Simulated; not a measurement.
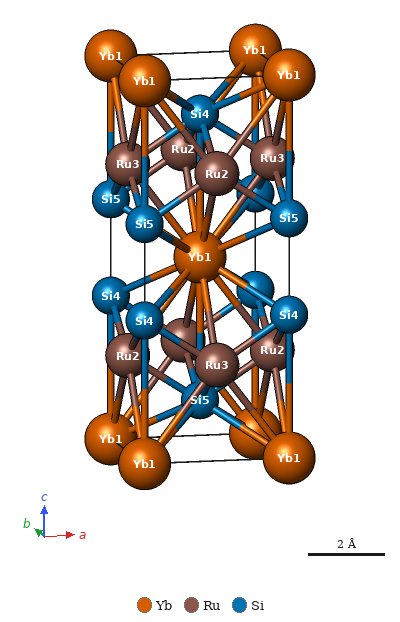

The input geometry (ball-and-stick view of the cell 2 times as large as that of the calculation, set on its symmetry axes, seen slightly off an axis; atoms are numbered from 1 in the order of the input). An atom can appear more than once, as a periodic image.

Run report: YbRu₂Si₂, geometry relaxation (part 1 of 2)

The run: geometry relaxation of YbRu₂Si₂ (I4/mmm, 5 atoms in the cell). Method and program: DFT PBEsol, scalar-relativistic, plane waves, PAW, no spin polarisation.

Figures and captions count atoms from 1; the log counts them from 0 in places.

## Input
```yaml
crystal:
  lattice:
    - [-1.977448224, 1.977448224, 5.1785649036]
    - [1.977448224, -1.977448224, 5.1785649036]
    - [1.977448224, 1.977448224, -5.1785649036]
  atoms:
    - { symbol: Yb, position: [0.0, 0.0, 0.0] }
    - { symbol: Ru, position: [0.75, 0.25, 0.5] }
    - { symbol: Ru, position: [0.25, 0.75, 0.5] }
    - { symbol: Si, position: [0.374, 0.374, 0.0] }
    - { symbol: Si, position: [0.626, 0.626, 0.0] }
basis:
  ecutwfc: 420
  ecutrho_ratio: 4
kpoints:
  mp_grid: { grid: [10, 10, 10] }
hamiltonian:
  xc: pbesol
scf:
  occupations: { method: gaussian, width: 0.05 }
output:
  forces: true
  stress: true
  eigenvalues: true
relax:
  f_tol: 0.02
  max_steps: 40
  cell: { stress_tol: 0.2, fix: [volume] }
```

Run on 8 threads of Intel Xeon (Sapphire Rapids), 32 GiB of memory available, shared host.

Launched with:
```bash
dft run input.yaml --threads 8 --pin off --max-ram 15360MiB --backend cpu --events-out ev --progress --plain --runs-dir out
```

## Log
```
basis.fft_grid_basis auto: the FFT boxes are laid along the combinations [[1, 0, 1], [0, 1, 1], [0, 0, 1]] of the cell's own vectors, 3.955, 3.955 and 5.885 Å long. The dense box has 27×27×40 points. Along the cell's own vectors, as sized, it would have 40×40×40, 2.19 times as many. Of the 16 symmetry operations that the crystal satisfies within crystal.symmetry.tolerance (time reversal apart; of a slab, those that keep its plane) the dense box along the cell's own vectors carries 16, and the one as laid loses 12 of those. basis.fft_grid_basis: typed keeps the cell's own vectors: state it where this run's energies or levels are differenced outside the engine with another run's, or held beside a run that keeps those vectors.
Engine: dft, x86_64-unknown-linux-gnu
Pseudopotentials: kind: paw
Pseudopotential: Yb, paw, valence charge 24, recommended cutoff 420 eV (normal), Yb.paw
Pseudopotential: Ru, paw, valence charge 16, recommended cutoff 420 eV (normal), Ru.paw
Pseudopotential: Si, paw, valence charge 4, recommended cutoff 420 eV (normal), Si.paw
Functional definition: PBEsol
  exchange = pbesol_x
  correlation = pbesol_c
Crystal: 5 atoms, lattice volume = 80.999 Å³
Basis set: ecut = 420 eV, 1597 PW (Γ), FFT grids on a1+a3, a2+a3, a3, exchange–correlation on 54×54×80 points (8 copies of the dense FFT grid, shifted against one another)
Bands: 39, of which v1, the nominal top of the filled ones, is band 32 counted from 1 (31 counted from 0)
Symmetry: 16 space group operations
Space group: I4/mmm (ITA 139), of the structure as read, at distance tolerance 4.3e-5 Å
k-points: 102 of 1000
Non-local potential: Yb, projectors of the file, l = 0: 3, l = 1: 2, l = 2: 2, l = 3: 3
Non-local potential: Ru, projectors of the file, l = 0: 3, l = 1: 2, l = 2: 2, l = 3: 1
Non-local potential: Si, projectors of the file, l = 0: 2, l = 1: 2, l = 2: 2
PAW form: soft (Blöchl's): semilocal exchange-correlation on the pseudo side does not see the compensation charge
PAW frozen core: Yb, regenerated for the run's functional, and the local potential with it (the file was generated under x = pbe(κ = 0.804, μ = 0.2195149727645171), c = pbe(β = 0.06672455060314922))
PAW frozen core: Ru, regenerated for the run's functional, and the local potential with it (the file was generated under x = pbe(κ = 0.804, μ = 0.2195149727645171), c = pbe(β = 0.06672455060314922))
PAW frozen core: Si, regenerated for the run's functional, and the local potential with it (the file was generated under x = pbe(κ = 0.804, μ = 0.2195149727645171), c = pbe(β = 0.06672455060314922))
PAW one-centre angular grid: Yb, 590 points (default); XC on 64 Gauss nodes
PAW one-centre angular grid: Ru, 590 points (default); XC on 64 Gauss nodes
PAW one-centre angular grid: Si, 110 points (default); XC on 64 Gauss nodes
Initial density: superposition of atomic densities (neutral atoms: chi_scale 0, normalization atom), corrected by the library's trained network
Initial wavefunctions: pseudopotential atomic-orbital guess
Functional: x = pbesol(κ = 0.804, μ = 0.12345679012345678), c = pbesol(β = 0.046)
SCF iter   1: F=—  HF=-26556.294676 eV  |F-HF|=—  |Δ(HF+E_count)|=         —  Δρ=1.70e-2  dr2=3.58e-1  ethr=1.77e-3  ⟨swp⟩=7.0  Hψ=17448  notcnv=0  defer=7
preconditioner: auto → Kerker (q_TF=auto, 2.623 Å⁻¹)  [metal: Δε(μ)=0.003 eV  Ē_g=8.248 eV  σ=0.050 eV  W_gap=0.04  n_scr=32 (ndim 8)  ℏωp=28.0 eV  f_vac=0.000  D(μ)=4.35/eV (n_scr^D=32)]
SCF iter   2: F=—  HF=-26556.274754 eV  |F-HF|=—  |Δ(HF+E_count)|=   1.99e-2  Δρ=6.38e-3  dr2=5.86e-2  ethr=5.60e-4  ⟨swp⟩=2.0  Hψ=6953  notcnv=0  defer=50
SCF iter   3: F=—  HF=-26556.269304 eV  |F-HF|=—  |Δ(HF+E_count)|=   5.45e-3  Δρ=9.34e-4  dr2=1.04e-3  ethr=9.16e-5  ⟨swp⟩=2.0  Hψ=5556  notcnv=0  defer=143
SCF iter   4: F=—  HF=-26556.269385 eV  |F-HF|=—  |Δ(HF+E_count)|=   8.01e-5  Δρ=5.07e-4  dr2=1.96e-4  ethr=1.62e-6  ⟨swp⟩=2.1  Hψ=6346  notcnv=0  defer=143
SCF iter   5: F=—  HF=-26556.269392 eV  |F-HF|=—  |Δ(HF+E_count)|=   7.38e-6  Δρ=3.60e-4  dr2=6.18e-5  ethr=3.07e-7  ⟨swp⟩=2.0  Hψ=6861  notcnv=0  defer=143
SCF iter   6: F=—  HF=-26556.269336 eV  |F-HF|=—  |Δ(HF+E_count)|=   5.54e-5  Δρ=1.10e-4  dr2=1.27e-5  ethr=9.66e-8  ⟨swp⟩=2.0  Hψ=6764  notcnv=0  defer=145
SCF iter   7: F=—  HF=-26556.269305 eV  |F-HF|=—  |Δ(HF+E_count)|=   3.13e-5  Δρ=7.03e-5  dr2=3.57e-6  ethr=1.98e-8  ⟨swp⟩=2.0  Hψ=6750  notcnv=0  defer=145
SCF iter   8: F=—  HF=-26556.269305 eV  |F-HF|=—  |Δ(HF+E_count)|=   2.99e-7  Δρ=1.08e-5  dr2=1.38e-7  ethr=5.57e-9  ⟨swp⟩=1.8  Hψ=3879  notcnv=0  defer=145
SCF iter   9: F=-26556.269305 eV  HF=-26556.269305 eV  |F-HF|=5.99e-9  |Δ(HF+E_count)|=   1.29e-8  Δρ=2.54e-6  dr2=5.80e-9  ethr=1.56e-10  ⟨swp⟩=11.4  Hψ=22311  notcnv=0
SCF 1 converged in 9 iterations: F = -26556.269305 eV  dr2 = 5.80e-9
  greatest PAW one-centre occupation: 0.999 electrons in one spin orbital (limit 2), on the Ru atom at site 2 (counted from 0), in its partial waves of l = 0
relax step   1: F+E_penalty+E_count = -26556.26930485 eV  Δ(F+E_penalty+E_count) = +0.000e0 eV  max|allowed force component| = 1.789e-1 eV/Å  Δτ_max = 0.0000 Å  P = +1.153 GPa  Ω = 80.999 Å³  fix = [volume]  reactions: volume +1.153 GPa  (9 SCF iters, dr2 threshold 1.00e-7 eV, accepted)
Basis set: ecut = 420 eV, 1621 PW (Γ), FFT grids on a1+a3, a2+a3, a3, exchange–correlation on 54×54×80 points (8 copies of the dense FFT grid, shifted against one another)
Initial density: handed on by an earlier stage of this run
Initial wavefunctions: those handed on with the density
iter 1 solved again at ethr=5.77e-4 eV; its pass at ethr=3.10e-3 eV (dr2=3.69e-1 eV) is discarded
SCF iter   1: F=—  HF=-26556.490905 eV  |F-HF|=—  |Δ(HF+E_count)|=         —  Δρ=1.97e-2  dr2=3.72e-1  ethr=5.77e-4  ⟨swp⟩=2.2  Hψ=30399  notcnv=0
preconditioner: auto → Kerker (q_TF=auto, 2.623 Å⁻¹)  [metal: Δε(μ)=0.010 eV  Ē_g=8.203 eV  σ=0.050 eV  W_gap=0.11  n_scr=32 (ndim 8)  ℏωp=28.0 eV  f_vac=0.000  D(μ)=6.72/eV (n_scr^D=78)]
SCF iter   2: F=—  HF=-26556.483051 eV  |F-HF|=—  |Δ(HF+E_count)|=   7.85e-3  Δρ=1.00e-2  dr2=1.04e-1  ethr=5.77e-4  ⟨swp⟩=1.4  Hψ=4286  notcnv=0
SCF iter   3: F=—  HF=-26556.479451 eV  |F-HF|=—  |Δ(HF+E_count)|=   3.60e-3  Δρ=2.57e-3  dr2=7.21e-3  ethr=1.63e-4  ⟨swp⟩=1.6  Hψ=4518  notcnv=0
SCF iter   4: F=—  HF=-26556.479322 eV  |F-HF|=—  |Δ(HF+E_count)|=   1.29e-4  Δρ=6.60e-4  dr2=3.45e-4  ethr=1.13e-5  ⟨swp⟩=2.2  Hψ=6419  notcnv=0
SCF iter   5: F=—  HF=-26556.479202 eV  |F-HF|=—  |Δ(HF+E_count)|=   1.20e-4  Δρ=2.04e-4  dr2=4.08e-5  ethr=5.39e-7  ⟨swp⟩=3.1  Hψ=9198  notcnv=0
SCF iter   6: F=—  HF=-26556.479189 eV  |F-HF|=—  |Δ(HF+E_count)|=   1.31e-5  Δρ=7.64e-5  dr2=1.21e-5  ethr=6.37e-8  ⟨swp⟩=2.3  Hψ=6858  notcnv=0
SCF iter   7: F=—  HF=-26556.479188 eV  |F-HF|=—  |Δ(HF+E_count)|=   1.59e-6  Δρ=1.74e-5  dr2=6.64e-7  ethr=1.89e-8  ⟨swp⟩=2.3  Hψ=7290  notcnv=0
SCF iter   8: F=-26556.479188 eV  HF=-26556.479188 eV  |F-HF|=2.31e-8  |Δ(HF+E_count)|=   1.37e-7  Δρ=7.66e-6  dr2=5.30e-8  ethr=7.81e-10  ⟨swp⟩=11.0  Hψ=27627  notcnv=0
SCF 2 converged in 8 iterations: F = -26556.479188 eV  dr2 = 5.30e-8
relax step   2: F+E_penalty+E_count = -26556.47918756 eV  Δ(F+E_penalty+E_count) = -2.099e-1 eV  max|allowed force component| = 2.153e-1 eV/Å  Δτ_max = 0.0049 Å  P = -0.248 GPa  Ω = 80.999 Å³  energy of the carried Pulay correction = +1.076e-15 eV  fix = [volume]  reactions: volume -0.248 GPa  (8 SCF iters, dr2 threshold 5.00e-7 eV, accepted)
Basis set: ecut = 420 eV, 1605 PW (Γ), FFT grids on a1+a3, a2+a3, a3, exchange–correlation on 54×54×80 points (8 copies of the dense FFT grid, shifted against one another)
iter 1 solved again at ethr=2.00e-4 eV; its pass at ethr=3.10e-3 eV (dr2=1.28e-1 eV) is discarded
SCF iter   1: F=—  HF=-26556.525048 eV  |F-HF|=—  |Δ(HF+E_count)|=         —  Δρ=1.02e-2  dr2=1.29e-1  ethr=2.00e-4  ⟨swp⟩=2.2  Hψ=29243  notcnv=0
preconditioner: auto → Kerker (q_TF=auto, 2.623 Å⁻¹)  [metal: Δε(μ)=0.001 eV  Ē_g=8.236 eV  σ=0.050 eV  W_gap=0.01  n_scr=32 (ndim 8)  ℏωp=28.0 eV  f_vac=0.000  D(μ)=5.36/eV (n_scr^D=52)]
SCF iter   2: F=—  HF=-26556.519445 eV  |F-HF|=—  |Δ(HF+E_count)|=   5.60e-3  Δρ=5.60e-3  dr2=4.36e-2  ethr=2.00e-4  ⟨swp⟩=1.1  Hψ=4006  notcnv=0
SCF iter   3: F=—  HF=-26556.517401 eV  |F-HF|=—  |Δ(HF+E_count)|=   2.04e-3  Δρ=1.34e-3  dr2=1.14e-3  ethr=6.82e-5  ⟨swp⟩=2.1  Hψ=5701  notcnv=0
SCF iter   4: F=—  HF=-26556.517425 eV  |F-HF|=—  |Δ(HF+E_count)|=   2.38e-5  Δρ=4.24e-4  dr2=1.26e-4  ethr=1.79e-6  ⟨swp⟩=2.5  Hψ=7657  notcnv=0
SCF iter   5: F=—  HF=-26556.517376 eV  |F-HF|=—  |Δ(HF+E_count)|=   4.89e-5  Δρ=5.71e-4  dr2=3.77e-4  ethr=1.97e-7  ⟨swp⟩=3.0  Hψ=10059  notcnv=0
SCF iter   6: F=—  HF=-26556.517333 eV  |F-HF|=—  |Δ(HF+E_count)|=   4.31e-5  Δρ=6.46e-5  dr2=6.57e-6  ethr=1.97e-7  ⟨swp⟩=2.8  Hψ=8075  notcnv=0
SCF iter   7: F=—  HF=-26556.517332 eV  |F-HF|=—  |Δ(HF+E_count)|=   1.14e-6  Δρ=4.27e-5  dr2=1.80e-6  ethr=1.03e-8  ⟨swp⟩=2.5  Hψ=7795  notcnv=0
SCF iter   8: F=-26556.517331 eV  HF=-26556.517332 eV  |F-HF|=5.18e-7  |Δ(HF+E_count)|=   1.15e-7  Δρ=1.99e-5  dr2=4.20e-7  ethr=7.81e-10  ⟨swp⟩=11.1  Hψ=27552  notcnv=0
SCF 3 converged in 8 iterations: F = -26556.517331 eV  dr2 = 4.20e-7
relax step   3: F+E_penalty+E_count = -26556.51733144 eV  Δ(F+E_penalty+E_count) = -3.814e-2 eV  max|allowed force component| = 2.524e-1 eV/Å  Δτ_max = 0.0233 Å  P = -0.156 GPa  Ω = 80.999 Å³  fix = [volume]  reactions: volume -0.156 GPa  (8 SCF iters, dr2 threshold 5.00e-7 eV, accepted)
Basis set: ecut = 420 eV, 1587 PW (Γ), FFT grids on a1+a3, a2+a3, a3, exchange–correlation on 54×54×80 points (8 copies of the dense FFT grid, shifted against one another)
iter 1 solved again at ethr=8.02e-5 eV; its pass at ethr=3.10e-3 eV (dr2=5.13e-2 eV) is discarded
SCF iter   1: F=—  HF=-26556.529954 eV  |F-HF|=—  |Δ(HF+E_count)|=         —  Δρ=5.68e-3  dr2=5.95e-2  ethr=8.02e-5  ⟨swp⟩=4.0  Hψ=28867  notcnv=0
preconditioner: auto → Kerker (q_TF=auto, 2.623 Å⁻¹)  [metal: Δε(μ)=0.006 eV  Ē_g=8.269 eV  σ=0.050 eV  W_gap=0.06  n_scr=30 (ndim 8)  ℏωp=28.0 eV  f_vac=0.000  D(μ)=4.50/eV (n_scr^D=36)]
SCF iter   2: F=—  HF=-26556.524492 eV  |F-HF|=—  |Δ(HF+E_count)|=   5.46e-3  Δρ=3.39e-3  dr2=2.36e-2  ethr=8.02e-5  ⟨swp⟩=1.2  Hψ=4141  notcnv=0
SCF iter   3: F=—  HF=-26556.522755 eV  |F-HF|=—  |Δ(HF+E_count)|=   1.74e-3  Δρ=1.60e-3  dr2=2.29e-3  ethr=3.69e-5  ⟨swp⟩=2.2  Hψ=6597  notcnv=0
SCF iter   4: F=—  HF=-26556.522321 eV  |F-HF|=—  |Δ(HF+E_count)|=   4.35e-4  Δρ=6.98e-4  dr2=6.12e-4  ethr=3.58e-6  ⟨swp⟩=3.1  Hψ=9367  notcnv=0
SCF iter   5: F=—  HF=-26556.522283 eV  |F-HF|=—  |Δ(HF+E_count)|=   3.78e-5  Δρ=3.95e-4  dr2=2.87e-4  ethr=9.56e-7  ⟨swp⟩=2.0  Hψ=5657  notcnv=0
SCF iter   6: F=—  HF=-26556.522235 eV  |F-HF|=—  |Δ(HF+E_count)|=   4.75e-5  Δρ=2.40e-4  dr2=7.87e-5  ethr=4.48e-7  ⟨swp⟩=1.6  Hψ=5100  notcnv=0
SCF iter   7: F=—  HF=-26556.522225 eV  |F-HF|=—  |Δ(HF+E_count)|=   9.86e-6  Δρ=3.41e-5  dr2=1.80e-6  ethr=1.23e-7  ⟨swp⟩=2.4  Hψ=6804  notcnv=0
SCF iter   8: F=-26556.522225 eV  HF=-26556.522225 eV  |F-HF|=2.59e-7  |Δ(HF+E_count)|=   3.65e-7  Δρ=1.76e-5  dr2=2.91e-7  ethr=7.81e-10  ⟨swp⟩=11.7  Hψ=29214  notcnv=0
SCF 4 converged in 8 iterations: F = -26556.522225 eV  dr2 = 2.91e-7
relax step   4: F+E_penalty+E_count = -26556.52222477 eV  Δ(F+E_penalty+E_count) = -4.893e-3 eV  max|allowed force component| = 1.787e-1 eV/Å  Δτ_max = 0.0424 Å  P = +0.779 GPa  Ω = 80.999 Å³  energy of the carried Pulay correction = +1.425e-17 eV  fix = [volume]  reactions: volume +0.779 GPa  (8 SCF iters, dr2 threshold 5.00e-7 eV, accepted)
Basis set: ecut = 420 eV, 1603 PW (Γ), FFT grids on a1+a3, a2+a3, a3, exchange–correlation on 54×54×80 points (8 copies of the dense FFT grid, shifted against one another)
iter 1 solved again at ethr=1.73e-5 eV; its pass at ethr=3.10e-3 eV (dr2=1.11e-2 eV) is discarded
SCF iter   1: F=—  HF=-26556.526346 eV  |F-HF|=—  |Δ(HF+E_count)|=         —  Δρ=2.25e-3  dr2=9.26e-3  ethr=1.73e-5  ⟨swp⟩=3.0  Hψ=24314  notcnv=0
preconditioner: auto → Kerker (q_TF=auto, 2.623 Å⁻¹)  [metal: Δε(μ)=0.005 eV  Ē_g=8.247 eV  σ=0.050 eV  W_gap=0.05  n_scr=30 (ndim 8)  ℏωp=28.0 eV  f_vac=0.000  D(μ)=4.27/eV (n_scr^D=36)]
SCF iter   2: F=—  HF=-26556.525518 eV  |F-HF|=—  |Δ(HF+E_count)|=   8.28e-4  Δρ=1.29e-3  dr2=3.44e-3  ethr=1.45e-5  ⟨swp⟩=1.5  Hψ=4281  notcnv=0
SCF iter   3: F=—  HF=-26556.525194 eV  |F-HF|=—  |Δ(HF+E_count)|=   3.24e-4  Δρ=4.58e-4  dr2=1.86e-4  ethr=5.37e-6  ⟨swp⟩=2.5  Hψ=6256  notcnv=0
SCF iter   4: F=—  HF=-26556.525149 eV  |F-HF|=—  |Δ(HF+E_count)|=   4.52e-5  Δρ=2.76e-4  dr2=1.17e-4  ethr=2.91e-7  ⟨swp⟩=3.1  Hψ=8764  notcnv=0
SCF iter   5: F=—  HF=-26556.525142 eV  |F-HF|=—  |Δ(HF+E_count)|=   6.78e-6  Δρ=1.41e-4  dr2=3.56e-5  ethr=1.84e-7  ⟨swp⟩=1.6  Hψ=4699  notcnv=0
SCF iter   6: F=—  HF=-26556.525139 eV  |F-HF|=—  |Δ(HF+E_count)|=   2.87e-6  Δρ=5.70e-5  dr2=5.01e-6  ethr=5.56e-8  ⟨swp⟩=2.1  Hψ=6115  notcnv=0
SCF iter   7: F=—  HF=-26556.525139 eV  |F-HF|=—  |Δ(HF+E_count)|=   4.22e-7  Δρ=2.00e-5  dr2=6.03e-7  ethr=7.83e-9  ⟨swp⟩=2.4  Hψ=6503  notcnv=0
SCF iter   8: F=-26556.525139 eV  HF=-26556.525139 eV  |F-HF|=3.45e-8  |Δ(HF+E_count)|=   6.55e-8  Δρ=6.40e-6  dr2=3.87e-8  ethr=7.81e-10  ⟨swp⟩=10.2  Hψ=26543  notcnv=0
SCF 5 converged in 8 iterations: F = -26556.525139 eV  dr2 = 3.87e-8
```
